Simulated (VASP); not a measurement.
**Run report: HfH$_{14}$C$_{4}$N$_{2}$O$_{2}$, geometry relaxation (part 7 of 8)**

The same run, continued: HfH$_{14}$C$_{4}$N$_{2}$O$_{2}$ (23 atoms in the cell); Kohn-Sham DFT of a periodic cell, PBE, VASP PAW PBE potentials, recommended, no spin polarisation (VASP 6.6.1); cutoff 520 eV, 1×1×1 k-mesh, Gaussian smearing of 0.01 eV. The run did not end well. The run did not end well; see the last part.

Geometry of the input (Å; fractional positions):
```
16.0000  0.0000  0.0000
0.0000  16.3000  0.0000
0.0000  0.0000  16.6000
Hf 0.5665  0.5022  0.4987
O  0.6368  0.5712  0.5666
O  0.6368  0.4331  0.4309
H  0.6808  0.5747  0.6059
H  0.6602  0.3797  0.4207
H  0.5778  0.5940  0.3347
H  0.4759  0.6343  0.3177
H  0.5447  0.6840  0.3864
H  0.3778  0.6228  0.3917
H  0.3747  0.5206  0.4295
H  0.3885  0.6045  0.4969
H  0.3853  0.4506  0.5022
H  0.3975  0.3485  0.5385
H  0.3678  0.4284  0.6058
H  0.4694  0.3627  0.6745
H  0.5663  0.3413  0.6261
H  0.5531  0.4344  0.6809
N  0.4925  0.5748  0.4274
N  0.4925  0.4296  0.5700
C  0.5248  0.6250  0.3624
C  0.4027  0.5811  0.4370
C  0.4052  0.4132  0.5530
C  0.5222  0.3894  0.6425
```

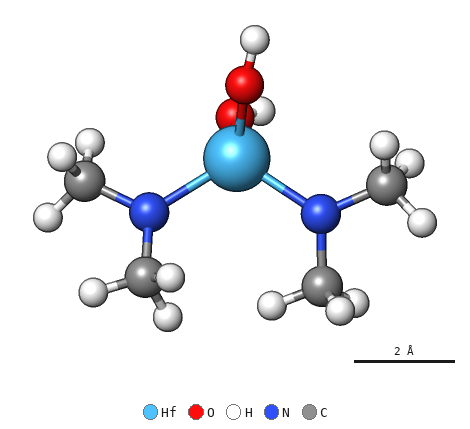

*The geometry at step 30 of the log (ball-and-stick view of the molecule without its box, seen at a tilt).*

Trajectory as extended XYZ, continued
```
23
Lattice="16.0000 0.0000 0.0000 0.0000 16.3000 0.0000 0.0000 0.0000 16.6000" Properties=species:S:1:pos:R:3:forces:R:3 step=12 energy=-131.10086
Hf    9.0578    8.1771    8.2757    0.2436   0.0123   0.0131
O    10.1760    9.2993    9.4231    0.0966  -0.1140   0.1289
O    10.2113    7.0801    7.1335    0.0328  -0.2309   0.0300
H    10.9151    9.3754   10.0473   -0.2552  -0.0325  -0.2873
H    10.5611    6.1858    6.9772   -0.1729   0.4086   0.0731
H     9.3014    9.7255    5.5280    0.1270  -0.1188   0.0450
H     7.6741   10.3439    5.2229    0.1083  -0.0359  -0.0272
H     8.7386   11.1848    6.3699   -0.0109   0.0573   0.0346
H     6.0208   10.1896    6.5232    0.0101   0.0603   0.0622
H     5.8919    8.5394    7.1082   -0.0275   0.0375  -0.0879
H     6.1506    9.8624    8.2589    0.0051   0.0753   0.1115
H     6.1104    7.2825    8.3299    0.0807  -0.1195   0.0683
H     6.3331    5.6412    8.9480    0.0111  -0.1181   0.0584
H     5.8376    6.9643   10.0444    0.0101  -0.0430  -0.0030
H     7.5422    5.9156   11.2303   -0.0083  -0.0038   0.1172
H     9.0783    5.5295   10.4407   -0.0163  -0.0165   0.0200
H     8.9014    7.0520   11.3578   -0.0269  -0.0347  -0.1081
N     7.8783    9.3409    7.0734    0.0347  -0.0737  -0.0425
N     7.8831    7.0261    9.4695   -0.0457   0.0411   0.0433
C     8.4305   10.1842    6.0142   -0.2209   0.0820  -0.0287
C     6.4351    9.4864    7.2644   -0.0316   0.1960  -0.2323
C     6.4892    6.7079    9.1864   -0.0284  -0.0257  -0.0194
C     8.3820    6.3562   10.6731    0.0846  -0.0035   0.0308
23
Lattice="16.0000 0.0000 0.0000 0.0000 16.3000 0.0000 0.0000 0.0000 16.6000" Properties=species:S:1:pos:R:3:forces:R:3 step=15 energy=-131.11989
Hf    9.0600    8.1757    8.2751   -0.0884  -0.0056  -0.0133
O    10.1708    9.2872    9.4294   -0.1576  -0.1071  -0.0821
O    10.2147    7.0843    7.1339   -0.1265   0.2063   0.0968
H    10.9147    9.3773   10.0330    0.0654   0.0127  -0.0197
H    10.5555    6.1975    6.9772    0.0177  -0.0597  -0.0182
H     9.3173    9.7307    5.5381   -0.0366  -0.0856   0.0890
H     7.6892   10.3434    5.1996    0.0705  -0.0527   0.0077
H     8.7400   11.1823    6.3687   -0.0657   0.1076   0.0047
H     6.0178   10.2199    6.5233   -0.0143   0.0589   0.0143
H     5.8724    8.5539    7.1022    0.0366   0.1459  -0.1481
H     6.1546    9.8631    8.2563   -0.0393   0.1057   0.0537
H     6.1099    7.2614    8.3275    0.0537  -0.0701   0.0246
H     6.3400    5.6280    8.9607   -0.0386  -0.1481   0.0390
H     5.8269    6.9528   10.0462    0.0582  -0.0295  -0.0429
H     7.5449    5.9168   11.2499    0.0596   0.0221   0.0733
H     9.0797    5.5294   10.4448   -0.0139  -0.0975   0.0383
H     8.9172    7.0465   11.3587   -0.0584   0.0163  -0.0931
N     7.8724    9.3467    7.0700   -0.0081  -0.1403  -0.0998
N     7.8807    7.0163    9.4726    0.0436   0.1552   0.0808
C     8.4276   10.1857    6.0070    0.0805  -0.0100   0.0038
C     6.4243    9.5020    7.2509    0.0935   0.0061   0.0462
C     6.4845    6.6968    9.1905    0.0873  -0.0646   0.0644
C     8.3847    6.3523   10.6843   -0.0190   0.0339  -0.1194
23
Lattice="16.0000 0.0000 0.0000 0.0000 16.3000 0.0000 0.0000 0.0000 16.6000" Properties=species:S:1:pos:R:3:forces:R:3 step=18 energy=-131.13286
Hf    9.0586    8.1745    8.2742   -0.3966   0.0360  -0.0198
O    10.1617    9.2747    9.4312    0.0516   0.0036   0.1012
O    10.2128    7.0946    7.1375    0.0571  -0.1063  -0.0433
H    10.9166    9.3792   10.0220   -0.0258   0.0105  -0.0926
H    10.5521    6.2038    6.9765   -0.0441   0.1264   0.0068
H     9.3278    9.7316    5.5485   -0.0755  -0.0644   0.0833
H     7.7027   10.3413    5.1828    0.0458  -0.0609   0.0239
H     8.7388   11.1842    6.3680   -0.1038   0.0685  -0.0268
H     6.0152   10.2441    6.5239    0.0220   0.0133   0.0351
H     5.8593    8.5695    7.0927    0.0487   0.1604  -0.1618
H     6.1562    9.8674    8.2563   -0.0298   0.0844  -0.0512
H     6.1113    7.2435    8.3265    0.0426  -0.0566   0.0163
H     6.3438    5.6131    8.9713   -0.0194  -0.0699   0.0528
H     5.8211    6.9434   10.0461    0.0668  -0.0132  -0.0193
H     7.5489    5.9183   11.2669    0.1183   0.0646  -0.0063
H     9.0803    5.5260   10.4492   -0.0439  -0.1006   0.0329
H     8.9269    7.0430   11.3562   -0.0480   0.0528  -0.0676
N     7.8678    9.3461    7.0642   -0.0199  -0.0997  -0.1622
N     7.8805    7.0145    9.4776   -0.0244   0.1137   0.0851
C     8.4282   10.1864    6.0019    0.1953  -0.0353   0.0864
C     6.4196    9.5137    7.2424    0.0795   0.0065   0.2091
C     6.4840    6.6866    9.1957    0.1404  -0.1180  -0.0062
C     8.3860    6.3506   10.6885   -0.0369  -0.0158  -0.0758
23
Lattice="16.0000 0.0000 0.0000 0.0000 16.3000 0.0000 0.0000 0.0000 16.6000" Properties=species:S:1:pos:R:3:forces:R:3 step=21 energy=-131.15385
Hf    9.0396    8.1722    8.2714   -0.3953   0.1509  -0.0157
O    10.1451    9.2472    9.4401   -0.0857   0.0379   0.0192
O    10.2109    7.1129    7.1442    0.0555  -0.0834  -0.1059
H    10.9181    9.3834    9.9927    0.1425   0.0462   0.0276
H    10.5423    6.2235    6.9755    0.0195  -0.0059  -0.0216
H     9.3461    9.7315    5.5755    0.1488  -0.1394  -0.0338
H     7.7332   10.3345    5.1454    0.1904  -0.1037   0.2333
H     8.7323   11.1922    6.3658   -0.1348  -0.0725  -0.0737
H     6.0086   10.3001    6.5243    0.2314  -0.3065   0.3186
H     5.8326    8.6109    7.0652    0.0309   0.0857  -0.1277
H     6.1583    9.8801    8.2544   -0.0054   0.0689  -0.0503
H     6.1160    7.2024    8.3246    0.0665  -0.1135   0.1005
H     6.3504    5.5766    8.9965    0.0900   0.1004   0.0871
H     5.8106    6.9222   10.0447    0.1106  -0.0025   0.0175
H     7.5623    5.9239   11.3050    0.1313   0.1277  -0.1707
H     9.0809    5.5138   10.4602   -0.1751  -0.0144  -0.0011
H     8.9461    7.0376   11.3480   -0.0587   0.0372  -0.0786
N     7.8567    9.3401    7.0451    0.0062   0.0110  -0.1752
N     7.8816    7.0171    9.4917   -0.3657  -0.1742   0.0964
C     8.4402   10.1854    5.9936   -0.2253   0.1252   0.1278
C     6.4136    9.5369    7.2344   -0.0824   0.3504  -0.1094
C     6.4891    6.6589    9.2091    0.0541  -0.0506  -0.2868
C     8.3854    6.3468   10.6926    0.2510  -0.0748   0.2225
23
Lattice="16.0000 0.0000 0.0000 0.0000 16.3000 0.0000 0.0000 0.0000 16.6000" Properties=species:S:1:pos:R:3:forces:R:3 step=24 energy=-131.17265
Hf    8.9789    8.1778    8.2652    0.2595  -0.2582   0.0507
O    10.1088    9.1985    9.4579    0.3323   0.1815   0.2931
O    10.2109    7.1415    7.1499   -0.4744   0.6893   0.1896
H    10.9300    9.3942    9.9401   -0.4090  -0.0753  -0.3261
H    10.5255    6.2598    6.9722    0.2196  -0.5797  -0.1123
H     9.3898    9.7224    5.6235   -0.2159   0.1845   0.0938
H     7.8020   10.3153    5.0909    0.0605  -0.0634   0.1883
H     8.7115   11.2022    6.3569   -0.1155   0.0037   0.0067
H     6.0113   10.3845    6.5457    0.1332   0.1338  -0.0663
H     5.7851    8.6931    7.0058    0.1213   0.2927   0.0115
H     6.1618    9.9081    8.2475    0.0260   0.0798  -0.0180
H     6.1291    7.1187    8.3275   -0.0600   0.0663  -0.2809
H     6.3684    5.5153    9.0488    0.1761   0.0447  -0.0174
H     5.7982    6.8825   10.0433    0.2302  -0.1033  -0.2393
H     7.5956    5.9423   11.3648    0.0032   0.0746  -0.1498
H     9.0706    5.4902   10.4807   -0.0755  -0.1203  -0.1183
H     8.9781    7.0298   11.3278    0.1878   0.2369   0.1171
N     7.8365    9.3297    6.9983   -0.4563   0.3556   0.0653
N     7.8602    7.0107    9.5243    0.1716  -0.2562  -0.0331
C     8.4481   10.1917    5.9864    0.3813  -0.3485  -0.2165
C     6.3973    9.6027    7.2126    0.0855  -0.5984   0.0940
C     6.5020    6.6042    9.2154   -0.4438  -0.0332   0.4929
C     8.4005    6.3349   10.7144   -0.1375   0.0931  -0.0251
23
Lattice="16.0000 0.0000 0.0000 0.0000 16.3000 0.0000 0.0000 0.0000 16.6000" Properties=species:S:1:pos:R:3:forces:R:3 step=27 energy=-131.19803
Hf    8.9853    8.1750    8.2663    0.0320   0.0271   0.1820
O    10.1150    9.2058    9.4597   -0.1930   0.0033  -0.0439
O    10.2051    7.1469    7.1509    0.0242  -0.3914  -0.1318
H    10.9257    9.3928    9.9418    0.0592   0.0320  -0.0523
H    10.5303    6.2485    6.9709   -0.1166   0.3652   0.0734
H     9.3839    9.7246    5.6196   -0.0231   0.0469   0.0387
H     7.7970   10.3156    5.1005    0.0234  -0.0591   0.0763
H     8.7110   11.2007    6.3574   -0.0943  -0.0440  -0.0276
H     6.0146   10.3751    6.5452    0.1094   0.0710  -0.0190
H     5.7917    8.6892    7.0110   -0.0052   0.0709  -0.0334
H     6.1617    9.9070    8.2477    0.0175   0.0496  -0.0299
H     6.1275    7.1273    8.3243   -0.0235  -0.0150  -0.1153
H     6.3696    5.5228    9.0439    0.1103  -0.0150  -0.0048
H     5.8034    6.8852   10.0404    0.0276  -0.0221   0.0009
H     7.5932    5.9424   11.3554   -0.0485   0.0421  -0.0635
H     9.0693    5.4909   10.4770   -0.0781  -0.0875  -0.0723
H     8.9769    7.0341   11.3309    0.1238   0.1569   0.0564
N     7.8328    9.3353    7.0026   -0.0866   0.0802   0.1384
N     7.8617    7.0065    9.5213    0.1046  -0.1557  -0.0709
C     8.4506   10.1875    5.9855    0.1002  -0.1078   0.0028
C     6.3994    9.5911    7.2152    0.0651  -0.1460   0.0776
C     6.4952    6.6090    9.2190   -0.1256   0.0023   0.0652
C     8.3993    6.3367   10.7136   -0.0028   0.0959  -0.0471
23
Lattice="16.0000 0.0000 0.0000 0.0000 16.3000 0.0000 0.0000 0.0000 16.6000" Properties=species:S:1:pos:R:3:forces:R:3 step=30 energy=-131.21469
Hf    8.9712    8.1743    8.2719    0.0445  -0.0537  -0.0223
O    10.0998    9.1961    9.4674   -0.0313   0.0740   0.0698
O    10.1965    7.1503    7.1497   -0.2088   0.1256   0.0261
H    10.9270    9.3968    9.9200   -0.0532   0.0114  -0.1111
H    10.5250    6.2633    6.9710    0.0430  -0.0854  -0.0112
H     9.3951    9.7246    5.6352    0.0750  -0.0168   0.0303
H     7.8181   10.3055    5.0925   -0.0404  -0.0741  -0.0189
H     8.6984   11.2003    6.3529   -0.0366  -0.0252  -0.0120
H     6.0246   10.4003    6.5519    0.0951   0.0550  -0.0136
H     5.7787    8.7168    6.9922   -0.0750  -0.0619  -0.0182
H     6.1637    9.9184    8.2442   -0.0085   0.0106   0.0224
H     6.1297    7.1031    8.3175   -0.0162  -0.0578  -0.0195
H     6.3826    5.5061    9.0581    0.0330  -0.0481  -0.0171
H     5.8029    6.8729   10.0398   -0.0885   0.0198   0.1036
H     7.5999    5.9515   11.3658   -0.0473   0.0588  -0.0155
H     9.0599    5.4790   10.4777   -0.0706   0.0031  -0.0066
H     8.9934    7.0424   11.3284    0.0447   0.0197  -0.0538
N     7.8219    9.3384    6.9987    0.2182  -0.0835   0.2123
N     7.8602    6.9936    9.5252    0.0414   0.0094  -0.1471
C     8.4578   10.1820    5.9843   -0.0843  -0.0237   0.1187
C     6.3982    9.6013    7.2126   -0.0056   0.1190  -0.0157
C     6.4906    6.5939    9.2243    0.1272  -0.0006  -0.1021
C     8.4049    6.3390   10.7187    0.0443   0.0245   0.0014
23
Lattice="16.0000 0.0000 0.0000 0.0000 16.3000 0.0000 0.0000 0.0000 16.6000" Properties=species:S:1:pos:R:3:forces:R:3 step=32 energy=-131.23482
Hf    8.9534    8.1698    8.2778    0.0913   0.0876   0.0666
O    10.0772    9.1880    9.4848   -0.2346   0.0128  -0.0339
O    10.1702    7.1634    7.1492    0.0529  -0.2522  -0.1495
H    10.9242    9.4033    9.8800    0.1752   0.0755   0.0067
H    10.5203    6.2790    6.9705   -0.0506   0.1618   0.0363
H     9.4156    9.7240    5.6608    0.0137   0.0070   0.0817
H     7.8454   10.2851    5.0793   -0.0571  -0.1520   0.0442
H     8.6781   11.1991    6.3463    0.0073  -0.0287   0.0191
H     6.0459   10.4416    6.5602    0.0924   0.0845  -0.0634
H     5.7555    8.7539    6.9643    0.0148   0.0212   0.0327
H     6.1655    9.9354    8.2415   -0.0453  -0.0473   0.0042
H     6.1316    7.0639    8.3064    0.0097  -0.1045   0.0984
H     6.4029    5.4786    9.0774   -0.0387  -0.0217  -0.0210
H     5.7970    6.8559   10.0442    0.0530  -0.0315  -0.0761
H     7.6076    5.9697   11.3796   -0.0338   0.0988   0.0337
H     9.0415    5.4635   10.4793    0.0140   0.0425   0.0648
H     9.0194    7.0542   11.3194   -0.0337  -0.1228  -0.1596
N     7.8217    9.3375    7.0071   -0.0645   0.0311   0.0585
N     7.8604    6.9772    9.5206    0.0294   0.0374   0.0939
C     8.4633   10.1707    5.9903   -0.0015   0.0377  -0.0075
C     6.3951    9.6231    7.2070    0.0650   0.0098   0.0583
C     6.4933    6.5710    9.2274    0.0043   0.0015  -0.0487
C     8.4151    6.3421   10.7268   -0.0632   0.0515  -0.1397
23
Lattice="16.0000 0.0000 0.0000 0.0000 16.3000 0.0000 0.0000 0.0000 16.6000" Properties=species:S:1:pos:R:3:forces:R:3 step=35 energy=-131.24580
Hf    8.9485    8.1701    8.2810    0.1151  -0.0154   0.0063
O    10.0581    9.1880    9.4961    0.2374   0.1575   0.1892
O    10.1549    7.1622    7.1425   -0.0785   0.1631  -0.0566
H    10.9274    9.4098    9.8567   -0.1859  -0.0078  -0.1387
H    10.5172    6.2908    6.9713    0.1152  -0.2470  -0.0480
H     9.4260    9.7247    5.6795    0.0441  -0.0204   0.0617
H     7.8539   10.2656    5.0728    0.0154  -0.1836   0.1686
H     8.6689   11.1999    6.3453   -0.0205  -0.1507  -0.0367
H     6.0625   10.4687    6.5601    0.1280  -0.0471   0.0309
H     5.7444    8.7741    6.9527    0.0582   0.0429   0.0194
H     6.1631    9.9418    8.2432   -0.0403  -0.0716  -0.0882
H     6.1321    7.0388    8.3042    0.0290  -0.0999   0.1242
H     6.4102    5.4628    9.0851   -0.0045   0.0238   0.0097
H     5.7967    6.8455   10.0415    0.0773  -0.0347  -0.0557
H     7.6117    5.9866   11.3868   -0.1190   0.0651   0.0933
H     9.0315    5.4607   10.4850    0.0840  -0.0918   0.0140
H     9.0298    7.0515   11.3032    0.0483  -0.0223  -0.0586
N     7.8260    9.3367    7.0177   -0.3628   0.1563  -0.0881
N     7.8613    6.9755    9.5174   -0.0048  -0.0868   0.2572
C     8.4660   10.1618    5.9949   -0.0218   0.2287  -0.0512
C     6.3939    9.6345    7.2043    0.1272   0.0974   0.1126
C     6.4997    6.5580    9.2311   -0.1395  -0.0242  -0.1967
C     8.4162    6.3419   10.7274   -0.1016   0.1685  -0.2683
23
Lattice="16.0000 0.0000 0.0000 0.0000 16.3000 0.0000 0.0000 0.0000 16.6000" Properties=species:S:1:pos:R:3:forces:R:3 step=38 energy=-131.25689
Hf    8.9438    8.1709    8.2920   -0.2574   0.1094   0.0391
O    10.0159    9.1995    9.5433    0.3175   0.0938   0.0632
O    10.1043    7.1676    7.1164    0.1818  -0.0579  -0.1269
H    10.9255    9.4297    9.7775   -0.1544   0.0224  -0.0487
H    10.5159    6.3096    6.9708    0.0481  -0.0860  -0.0289
H     9.4604    9.7254    5.7409   -0.1735   0.0453   0.0812
H     7.8798   10.1920    5.0669    0.0650  -0.0762   0.1255
H     8.6399   11.1905    6.3399   -0.0100   0.1456  -0.0379
H     6.1228   10.5468    6.5613    0.0724  -0.3531   0.3246
H     5.7158    8.8379    6.9200    0.2493   0.2769   0.0346
H     6.1526    9.9549    8.2413   -0.0814   0.0463   0.0894
H     6.1361    6.9551    8.3080   -0.1311   0.2754  -0.5147
H     6.4312    5.4175    9.1087    0.0641   0.0287   0.0278
H     5.8021    6.8114   10.0285    0.0211  -0.0363   0.0107
H     7.6144    6.0428   11.4160    0.0914   0.1346  -0.0967
H     9.0083    5.4458   10.5036   -0.0447  -0.1174  -0.0714
H     9.0640    7.0404   11.2490    0.2244   0.2577   0.1338
N     7.8103    9.3466    7.0430    0.2286   0.0966  -0.1972
N     7.8640    6.9642    9.5289   -0.4932   0.2389  -0.6921
C     8.4725   10.1531    6.0043    0.0454  -0.3550   0.0895
C     6.4009    9.6758    7.2059   -0.4311   0.1506  -0.3159
C     6.5081    6.5175    9.2267    0.1654  -0.3084   0.4205
C     8.4113    6.3550   10.7071    0.0023  -0.5320   0.6904
23
Lattice="16.0000 0.0000 0.0000 0.0000 16.3000 0.0000 0.0000 0.0000 16.6000" Properties=species:S:1:pos:R:3:forces:R:3 step=41 energy=-131.28517
Hf    8.9403    8.1730    8.2930   -0.0926   0.1821  -0.0215
O    10.0217    9.2028    9.5468   -0.2709  -0.1175  -0.1528
O    10.1058    7.1695    7.1127    0.2536  -0.3050  -0.1049
H    10.9232    9.4312    9.7746    0.3250   0.1415   0.0685
H    10.5189    6.3039    6.9694   -0.1148   0.2375   0.0336
H     9.4583    9.7259    5.7442   -0.0577  -0.0175   0.0554
H     7.8814   10.1869    5.0714    0.0333  -0.0581   0.0163
H     8.6391   11.1912    6.3386   -0.0097   0.0813  -0.0706
H     6.1270   10.5402    6.5683   -0.0796   0.0435   0.0305
H     5.7212    8.8448    6.9205    0.0707   0.0860  -0.0478
H     6.1503    9.9550    8.2419   -0.0687   0.0399   0.0048
H     6.1340    6.9582    8.2997   -0.0168   0.0240  -0.0778
H     6.4327    5.4177    9.1097    0.0548  -0.1655   0.0186
H     5.8037    6.8097   10.0278   -0.0526  -0.0379   0.0821
H     7.6143    6.0472   11.4160   -0.0803   0.0440   0.0616
H     9.0085    5.4417   10.5025   -0.0882  -0.0855  -0.0510
H     9.0698    7.0455   11.2504    0.0374   0.0449   0.0048
N     7.8094    9.3511    7.0380    0.1245  -0.0924   0.0579
N     7.8544    6.9673    9.5196   -0.0422  -0.0582  -0.0480
C     8.4731   10.1493    6.0058    0.0047  -0.0940   0.0861
C     6.3941    9.6805    7.2013   -0.0018  -0.0570   0.1126
C     6.5094    6.5104    9.2319   -0.1640   0.1249  -0.2127
C     8.4094    6.3471   10.7157    0.2359   0.0387   0.1544
23
Lattice="16.0000 0.0000 0.0000 0.0000 16.3000 0.0000 0.0000 0.0000 16.6000" Properties=species:S:1:pos:R:3:forces:R:3 step=44 energy=-131.30109
Hf    8.9329    8.1795    8.2946    0.0967  -0.1315  -0.0251
O    10.0078    9.2071    9.5626    0.1692  -0.0256  -0.0968
O    10.0954    7.1673    7.0983   -0.0112   0.1519   0.0968
H    10.9271    9.4444    9.7441   -0.1106   0.0364  -0.0195
H    10.5183    6.3112    6.9688    0.0104  -0.0505  -0.0032
H     9.4673    9.7252    5.7723    0.0008  -0.0493   0.0369
H     7.8941   10.1527    5.0734    0.0482  -0.0318  -0.0059
H     8.6271   11.1915    6.3317   -0.0261   0.0209  -0.0894
H     6.1483   10.5667    6.5755   -0.1066   0.0536   0.0471
H     5.7172    8.8770    6.9059   -0.0141  -0.0262  -0.0855
H     6.1412    9.9621    8.2423   -0.0569   0.0563   0.0681
H     6.1326    6.9308    8.2903   -0.0584   0.0423  -0.1329
H     6.4443    5.3941    9.1200    0.0273  -0.0137  -0.0045
H     5.8041    6.7938   10.0260   -0.0788  -0.0500   0.0185
H     7.6124    6.0739   11.4296    0.0622   0.0578   0.0073
H     8.9954    5.4290   10.5063   -0.1237  -0.0300  -0.0159
H     9.0892    7.0477   11.2318    0.0581   0.0528   0.0280
N     7.8073    9.3538    7.0472   -0.0036  -0.0481   0.1043
N     7.8481    6.9626    9.5158    0.1117  -0.0409   0.0192
C     8.4759   10.1401    6.0144   -0.0124   0.0238   0.0392
C     6.3934    9.6973    7.2038    0.1064   0.0167   0.0455
C     6.5059    6.4943    9.2253   -0.0315  -0.0554   0.0097
C     8.4149    6.3482   10.7201   -0.0568   0.0404  -0.0418
```

The PBE relaxation behind this (23 atoms in its input) lasted 87 min of wall time on 4 MPI ranks of Intel Xeon 6975P-C (Granite Rapids). Launch command: `mpirun -np 4 vasp_gam > vasp.out`. The host was shared with other jobs.
